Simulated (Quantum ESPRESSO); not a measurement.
# Carriers in Cd2SeS (invented, CuAu-ordered zincblende type), part 2 of 7

How do electrons and holes move in Cd2SeS (invented, CuAu-ordered zincblende type)? Find the band edges, their curvature and the transport coefficients against doping.

Quantum ESPRESSO 7.5; DFT PBE, scalar-relativistic, plane waves, GBRV ultrasoft pseudopotentials.

So far, gap on the ground-state mesh (eV): step 2 (a first look on a coarse mesh) 0.798.

## 3. Relaxing the structure

Band edges move by tens of meV for each per cent of volume, so cell and ions are relaxed before anything is read from the bands.

relax.in reads:

```
&CONTROL
  calculation   = 'vc-relax'
  prefix        = 'x'
  outdir        = './tmp'
  pseudo_dir    = './pseudo'
  tprnfor       = .true.
  tstress       = .true.
  forc_conv_thr = 2.0d-05
  etot_conv_thr = 1.0d-07
  nstep         = 40
/
&SYSTEM
  ibrav       = 0
  nat         = 4
  ntyp        = 3
  ecutwfc     = 40.0
  ecutrho     = 240.0
  occupations = 'fixed'
  nbnd        = 20
/
&ELECTRONS
  conv_thr         = 1.0d-11
  mixing_beta      = 0.7
  electron_maxstep = 100
/
&IONS
/
&CELL
  press_conv_thr = 0.1
/
ATOMIC_SPECIES
 S      32.0600  S.upf
 Se     78.9710  Se.upf
 Cd    112.4140  Cd.upf
CELL_PARAMETERS angstrom
     4.237620000    0.000000000    0.000000000
     0.000000000    4.237620000    0.000000000
     0.000000000    0.000000000    5.992900000
ATOMIC_POSITIONS crystal
 S      0.000000000   0.000000000   0.000000000
 Se     0.500000000   0.500000000   0.500000000
 Cd     0.000000000   0.500000000   0.250000000
 Cd     0.500000000   0.000000000   0.750000000
K_POINTS automatic
 6 6 4 0 0 0
```

The run is started by

```bash
$ OMP_NUM_THREADS=1 mpirun -n 4 pw.x -nk 4 -in relax.in > relax.out
```

The log of the run:

```text
[banner, memory and clock lines left out]
Program PWSCF v.7.5

     Message from routine setup:
     using ibrav=0 with symmetry is DISCOURAGED, use correct ibrav instead

     G-vector sticks info

     bravais-lattice index     =            0
     lattice parameter (alat)  =       8.0079  a.u.
     unit-cell volume          =     726.2358 (a.u.)^3
     number of atoms/cell      =            4
     number of atomic types    =            3
     number of electrons       =        36.00
     number of Kohn-Sham states=           20
     kinetic-energy cutoff     =      40.0000  Ry
     charge density cutoff     =     240.0000  Ry
     scf convergence threshold =      1.0E-11
     mixing beta               =       0.7000
     number of iterations used =            8  plain     mixing
     energy convergence thresh.=      1.0E-07
     force convergence thresh. =      2.0E-05
     press convergence thresh. =      1.0E-01
     Exchange-correlation= SLA  PW   PBE  PBE
                           (   1   4   3   4   0   0   0)
     nstep                     =           40

     celldm(1)=   8.007941  celldm(2)=   0.000000  celldm(3)=   0.000000
     celldm(4)=   0.000000  celldm(5)=   0.000000  celldm(6)=   0.000000

     crystal axes: (cart. coord. in units of alat)
               a(1) = (   1.000000   0.000000   0.000000 )
               a(2) = (   0.000000   1.000000   0.000000 )
               a(3) = (   0.000000   0.000000   1.414214 )

     reciprocal axes: (cart. coord. in units 2 pi/alat)
               b(1) = (  1.000000  0.000000  0.000000 )
               b(2) = (  0.000000  1.000000  0.000000 )
               b(3) = (  0.000000  0.000000  0.707107 )

     PseudoPot. # 1 for S  read from file:
     ./pseudo/S.upf
     Pseudo is Ultrasoft + core correction, Zval =  6.0
     Using radial grid of  907 points,  6 beta functions with:
                l(1) =   0
                l(2) =   0
                l(3) =   1
                l(4) =   1
                l(5) =   2
                l(6) =   2
     Q(r) pseudized with  8 coefficients,  rinner =    1.300   1.300   1.300
                                                       1.300   1.300

     PseudoPot. # 2 for Se read from file:
     ./pseudo/Se.upf
     Pseudo is Ultrasoft + core correction, Zval =  6.0
     Using radial grid of  877 points,  6 beta functions with:
                l(1) =   0
                l(2) =   0
                l(3) =   1
                l(4) =   1
                l(5) =   2
                l(6) =   2
     Q(r) pseudized with  8 coefficients,  rinner =    1.300   1.300   1.300
                                                       1.300   1.300

     PseudoPot. # 3 for Cd read from file:
     ./pseudo/Cd.upf
     Pseudo is Ultrasoft + core correction, Zval = 12.0
     Using radial grid of  889 points,  6 beta functions with:
                l(1) =   0
                l(2) =   0
                l(3) =   1
                l(4) =   1
[...]
Q(r) pseudized with  6 coefficients,  rinner =    1.000   1.000   1.000
                                                       1.000   1.000

     atomic species   valence    mass     pseudopotential
     S                 6.00    32.06000     S ( 1.00)
     Se                6.00    78.97100     Se( 1.00)
     Cd               12.00   112.41400     Cd( 1.00)

      8 Sym. Ops. (no inversion) found

   Cartesian axes

     site n.     atom                  positions (alat units)
         1        S      tau(   1) = (   0.0000000   0.0000000   0.0000000  )
         2        Se     tau(   2) = (   0.5000000   0.5000000   0.7071068  )
         3        Cd     tau(   3) = (   0.0000000   0.5000000   0.3535534  )
         4        Cd     tau(   4) = (   0.5000000   0.0000000   1.0606602  )

     number of k points=    30
                       cart. coord. in units 2pi/alat
        k(    1) = (   0.0000000   0.0000000   0.0000000), wk =   0.0138889
        k(    2) = (   0.0000000   0.0000000   0.1767767), wk =   0.0277778
        k(    3) = (   0.0000000   0.0000000  -0.3535534), wk =   0.0138889
        k(    4) = (   0.0000000   0.1666667   0.0000000), wk =   0.0555556
        k(    5) = (   0.0000000   0.1666667   0.1767767), wk =   0.1111111
        k(    6) = (   0.0000000   0.1666667  -0.3535534), wk =   0.0555556
        k(    7) = (   0.0000000   0.3333333   0.0000000), wk =   0.0555556
        k(    8) = (   0.0000000   0.3333333   0.1767767), wk =   0.1111111
        k(    9) = (   0.0000000   0.3333333  -0.3535534), wk =   0.0555556
        k(   10) = (   0.0000000  -0.5000000   0.0000000), wk =   0.0277778
        k(   11) = (   0.0000000  -0.5000000   0.1767767), wk =   0.0555556
        k(   12) = (   0.0000000  -0.5000000  -0.3535534), wk =   0.0277778
        k(   13) = (   0.1666667   0.1666667   0.0000000), wk =   0.0555556
        k(   14) = (   0.1666667   0.1666667   0.1767767), wk =   0.1111111
        k(   15) = (   0.1666667   0.1666667  -0.3535534), wk =   0.0555556
        k(   16) = (   0.1666667   0.3333333   0.0000000), wk =   0.1111111
[...]
Dense  grid:    45695 G-vectors     FFT dimensions: (  40,  40,  60)

     Smooth grid:    24729 G-vectors     FFT dimensions: (  36,  36,  45)

     Check: negative core charge=   -0.000001

     Initial potential from superposition of free atoms

     starting charge      34.9998, renormalised to      36.0000

     negative rho (up, down):  3.954E-02 0.000E+00
     Starting wfcs are   26 randomized atomic wfcs

     per-process dynamical memory:    70.8 Mb

     Self-consistent Calculation

     iteration #  1     ecut=    40.00 Ry     beta= 0.70
     Davidson diagonalization with overlap
     ethr =  1.00E-02,  avg # of iterations =  2.0

     Threshold (ethr) on eigenvalues was too large:
     Diagonalizing with lowered threshold

     Davidson diagonalization with overlap
     ethr =  5.56E-04,  avg # of iterations =  2.0

     negative rho (up, down):  3.834E-02 0.000E+00

     total energy              =    -297.23478244 Ry
     estimated scf accuracy    <       0.20593689 Ry

     iteration #  2     ecut=    40.00 Ry     beta= 0.70
     Davidson diagonalization with overlap
     ethr =  5.72E-04,  avg # of iterations =  2.0

     negative rho (up, down):  3.948E-02 0.000E+00

     total energy              =    -297.30478443 Ry
     estimated scf accuracy    <       0.11798139 Ry

     iteration #  3     ecut=    40.00 Ry     beta= 0.70
     Davidson diagonalization with overlap
     ethr =  3.28E-04,  avg # of iterations =  2.0

     negative rho (up, down):  3.977E-02 0.000E+00

[...]
k(   26) = (   0.3296910  -0.4945365   0.1748669), wk =   0.1111111
        k(   27) = (   0.3296910  -0.4945365  -0.3497337), wk =   0.0555556
        k(   28) = (  -0.4945365  -0.4945365   0.0000000), wk =   0.0138889
        k(   29) = (  -0.4945365  -0.4945365   0.1748669), wk =   0.0277778
        k(   30) = (  -0.4945365  -0.4945365  -0.3497337), wk =   0.0138889

     Dense  grid:    47029 G-vectors     FFT dimensions: (  40,  40,  60)

     Smooth grid:    25739 G-vectors     FFT dimensions: (  36,  36,  48)

     Check: negative core charge=   -0.000001

     Initial potential from superposition of free atoms

     starting charge      34.9998, renormalised to      36.0000

[...]
Starting wfcs are   26 randomized atomic wfcs

     per-process dynamical memory:    73.3 Mb

     Self-consistent Calculation

[...]
c_bands:  1 eigenvalues not converged
[...]
total energy              =    -297.33277828 Ry
[...]
iteration #  7     ecut=    40.00 Ry     beta= 0.70
     Davidson diagonalization with overlap
     ethr =  4.34E-08,  avg # of iterations =  2.8

[...]
total energy              =    -297.33278553 Ry
     estimated scf accuracy    <       0.00000150 Ry

     iteration #  8     ecut=    40.00 Ry     beta= 0.70
     Davidson diagonalization with overlap
     ethr =  4.17E-09,  avg # of iterations =  4.7

[...]
total energy              =    -297.33278640 Ry
     estimated scf accuracy    <       0.00000005 Ry

     iteration #  9     ecut=    40.00 Ry     beta= 0.70
     Davidson diagonalization with overlap
     ethr =  1.43E-10,  avg # of iterations =  7.8

     negative rho (up, down):  4.399E-02 0.000E+00

     total energy              =    -297.33278651 Ry
     estimated scf accuracy    <          5.6E-09 Ry

     iteration # 10     ecut=    40.00 Ry     beta= 0.70
     Davidson diagonalization with overlap
     ethr =  1.55E-11,  avg # of iterations =  3.2

     negative rho (up, down):  4.399E-02 0.000E+00

     total energy              =    -297.33278651 Ry
     estimated scf accuracy    <          2.1E-09 Ry

     iteration # 11     ecut=    40.00 Ry     beta= 0.70
     Davidson diagonalization with overlap
     ethr =  5.75E-12,  avg # of iterations =  3.0

     negative rho (up, down):  4.399E-02 0.000E+00

     total energy              =    -297.33278651 Ry
     estimated scf accuracy    <          1.6E-10 Ry

     iteration # 12     ecut=    40.00 Ry     beta= 0.70
     Davidson diagonalization with overlap
     ethr =  4.40E-13,  avg # of iterations =  6.3

     negative rho (up, down):  4.399E-02 0.000E+00

     total energy              =    -297.33278651 Ry
     estimated scf accuracy    <          1.4E-11 Ry

     iteration # 13     ecut=    40.00 Ry     beta= 0.70
     Davidson diagonalization with overlap
     ethr =  1.00E-13,  avg # of iterations =  2.8

     negative rho (up, down):  4.399E-02 0.000E+00

     total energy              =    -297.33278651 Ry
     estimated scf accuracy    <          1.7E-13 Ry

     iteration # 14     ecut=    40.00 Ry     beta= 0.70
     Davidson diagonalization with overlap
     ethr =  1.00E-13,  avg # of iterations =  1.0

     negative rho (up, down):  4.399E-02 0.000E+00

     End of self-consistent calculation

[...]
k = 0.0000 0.0000-0.3497 (  3224 PWs)   bands (ev):

[...]
k = 0.0000 0.1648-0.3497 (  3200 PWs)   bands (ev):

[...]
k = 0.0000 0.3297 0.0000 (  3200 PWs)   bands (ev):

[...]
k = 0.0000 0.3297 0.1749 (  3205 PWs)   bands (ev):

[...]
k = 0.0000 0.3297-0.3497 (  3210 PWs)   bands (ev):

[...]
k =-0.0000-0.4945 0.0000 (  3208 PWs)   bands (ev):

[...]
k =-0.0000-0.4945 0.1749 (  3200 PWs)   bands (ev):

[...]
k =-0.0000-0.4945-0.3497 (  3244 PWs)   bands (ev):

[...]
k = 0.1648 0.1648 0.0000 (  3205 PWs)   bands (ev):

[...]
k = 0.1648 0.1648 0.1749 (  3201 PWs)   bands (ev):

[...]
k = 0.1648 0.1648-0.3497 (  3192 PWs)   bands (ev):

[...]
k = 0.1648 0.3297 0.0000 (  3198 PWs)   bands (ev):

[...]
k = 0.1648 0.3297 0.1749 (  3200 PWs)   bands (ev):

[...]
k = 0.1648 0.3297-0.3497 (  3196 PWs)   bands (ev):

[...]
k = 0.1648-0.4945 0.0000 (  3220 PWs)   bands (ev):

[...]
k = 0.1648-0.4945 0.1749 (  3204 PWs)   bands (ev):

[...]
k = 0.1648-0.4945-0.3497 (  3200 PWs)   bands (ev):

[...]
k = 0.3297 0.3297 0.0000 (  3238 PWs)   bands (ev):

[...]
k = 0.3297 0.3297 0.1749 (  3206 PWs)   bands (ev):

[...]
3.5547   3.6430   8.8189   8.9908

          k = 0.3297 0.3297-0.3497 (  3206 PWs)   bands (ev):

[...]
3.7731   3.7912   9.0360   9.1232

          k = 0.3297-0.4945 0.0000 (  3222 PWs)   bands (ev):

[...]
3.1548   3.3702   8.4619   8.9016

          k = 0.3297-0.4945 0.1749 (  3228 PWs)   bands (ev):

[...]
3.3733   3.4935   8.7386   8.8521

          k = 0.3297-0.4945-0.3497 (  3192 PWs)   bands (ev):

    -6.9397  -6.8786  -2.6606  -2.6478  -2.6276  -2.5941  -2.4607  -2.4587
    -2.4188  -2.4170  -2.0277  -1.9771   1.0256   1.1322   2.6013   2.8477
     3.4124   3.4598   9.2313   9.3967

          k =-0.4945-0.4945 0.0000 (  3176 PWs)   bands (ev):

    -6.9090  -6.8506  -2.6157  -2.6157  -2.5556  -2.5340  -2.5340  -2.5116
    -2.3701  -2.3701  -2.1209  -2.0365   1.0373   1.0373   2.9927   3.1554
     3.1554   3.3010   8.0756   8.4780

          k =-0.4945-0.4945 0.1749 (  3228 PWs)   bands (ev):

    -6.9097  -6.8509  -2.6157  -2.6157  -2.6027  -2.5445  -2.5071  -2.5071
    -2.3880  -2.3880  -2.0412  -1.9804   1.0762   1.0762   2.8574   2.9884
     2.9884   3.0833   8.8451   9.0901

          k =-0.4945-0.4945-0.3497 (  3208 PWs)   bands (ev):

    -6.9103  -6.8512  -2.6394  -2.6157  -2.6157  -2.5721  -2.4621  -2.4621
    -2.4234  -2.4234  -1.9705  -1.9290   1.1205   1.1205   2.7308   2.8252
     2.8252   2.8890   9.8105   9.8105

     highest occupied, lowest unoccupied level (ev):     4.8978    5.5820

!    total energy              =    -297.33278651 Ry
     estimated scf accuracy    <          2.6E-14 Ry

     The total energy is the sum of the following terms:
     one-electron contribution =     -84.46670414 Ry
     hartree contribution      =      68.23697478 Ry
     xc contribution           =    -116.92599539 Ry
     ewald contribution        =    -164.17706176 Ry

     convergence has been achieved in  14 iterations

     negative rho (up, down):  4.399E-02 0.000E+00

     Forces acting on atoms (cartesian axes, Ry/au):

     atom    1 type  1   force =     0.00000000    0.00000000    0.00000000
     atom    2 type  2   force =     0.00000000    0.00000000    0.00000000
     atom    3 type  3   force =     0.00000000    0.00000000    0.00002062
     atom    4 type  3   force =     0.00000000    0.00000000   -0.00002062

     Total force =     0.000029     Total SCF correction =     0.000000

     Computing stress (Cartesian axis) and pressure

     negative rho (up, down):  4.399E-02 0.000E+00
          total   stress  (Ry/bohr**3)                   (kbar)     P=        0.85
   0.00000588   0.00000000   0.00000000            0.87        0.00        0.00
   0.00000000   0.00000588   0.00000000            0.00        0.87        0.00
   0.00000000   0.00000000   0.00000550            0.00        0.00        0.81

     XML data file, charge density, pseudopotentials, collected wavefunctions
```

The job ended after 3.8 min (4 MPI ranks of Arm Neoverse N1, shared host; peak memory 0.13 GiB; 15 min of CPU time).

Relaxation path:

```csv
step,energy less that of the first step (eV),largest force (eV/Å),volume (Å³)
1,0.0000,0.6246,107.62
2,-0.0265,0.5000,108.75
3,-0.0459,0.3707,109.80
4,-0.0613,0.1878,111.13
5,-0.0648,0.0606,111.81
6,-0.0652,0.0335,111.75
7,-0.0658,0.0048,111.38
8,-0.0658,0.0035,111.24
9,-0.0658,0.0004,111.21
10,-0.0658,0.0003,111.21
11,-0.0711,0.0005,111.21
```

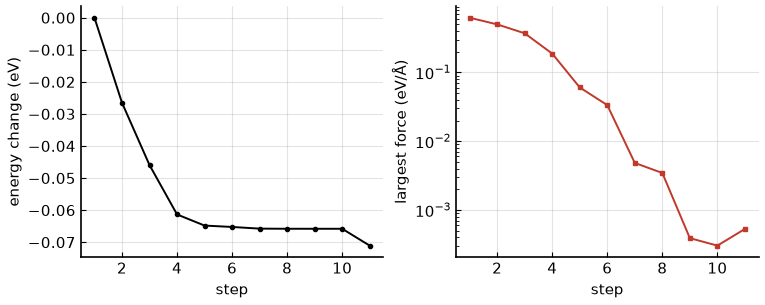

Energy and largest force along the relaxation.

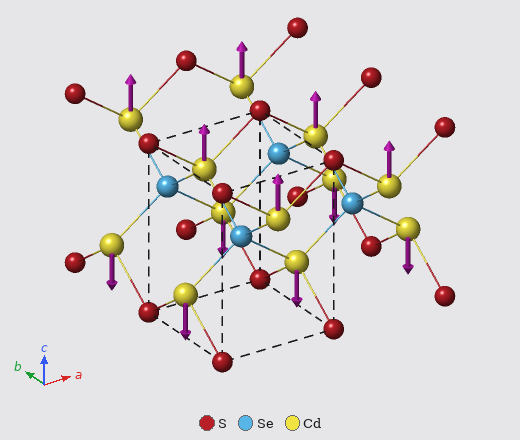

Displacements in the relaxation, exaggerated, measured against the changing cell; the longest in the cell stands for 0.07 Å. 2×2×1 cells are drawn. Some periodic images of atoms are drawn too.

```csv
"conventional cell, symmetrised",before,after,change
a (Å),4.238,4.284,+1.1 %
b (Å),4.238,4.284,+1.1 %
c (Å),5.993,6.058,+1.1 %
volume (Å³/atom),26.90,27.80,+3.3 %
```

The atoms that moved most (Å, as changes of fractional coordinates times the final cell):

```csv
atom,dx,dy,dz,length
Cd4,0.000,0.000,0.073,0.073
Cd3,0.000,0.000,-0.073,0.073
```

Final coordinates:

```xyz
4
Lattice="4.2844 0.0000 0.0000 0.0000 4.2844 0.0000 0.0000 0.0000 6.0584" Properties=species:S:1:pos:R:3 pbc="T T T"
S     0.0000    0.0000    0.0000
Se    2.1422    2.1422    3.0292
Cd    0.0000    2.1422    1.4421
Cd    2.1422    0.0000    4.6163
```

Numbers from this step:

```yaml
free_energy: -4045.4186 eV
energy_per_atom: -1011.3547 eV
volume_per_atom: 27.80 Å³
pressure: 0.085 GPa
gap_on_the_ground_state_mesh: 0.6842 eV
```

The relaxation ends with a largest force of 5.3e-4 eV/Å.

(Continued in part 3 of 7.)

[Launcher and loader lines and one remark on files are left out of these logs.]

[Logs are printed without paths, hosts, clocks, repeated set-up lines and the standing remarks that a program may print on its own settings, such as how far it seeks lower states.]

[Hosts, paths, dates, database ids (printed as entryN), source tags and the programs' standing remarks are cut or masked in the printed files.]
